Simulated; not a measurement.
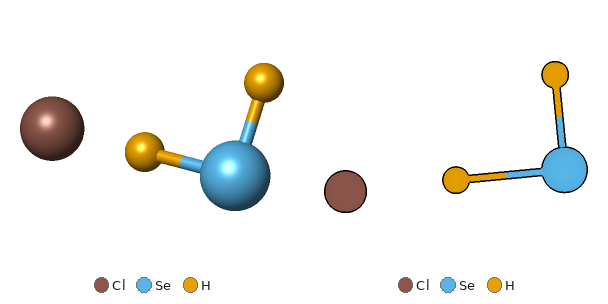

(Drawn from a calculation with the program.)

Both panels show the same species.

State: charge −1, singlet.

Give the formula.

Answer. ClH₂Se⁻, 4 atoms: 1 chlorine, 2 hydrogen and 1 selenium. Judged by distances it falls into 2 fragments: Cl, H2Se.

Give a SMILES string for it.

Answer. [Cl-].[SeH2]

How many bonds of each kind are drawn?

Answer. 2 Se–H.

Timing: the PBE0-D4/def2-TZVPD relaxation behind this (4 atoms in its input) took 25 s (wall time) on 2 threads (processor not recorded). The program was a development build.
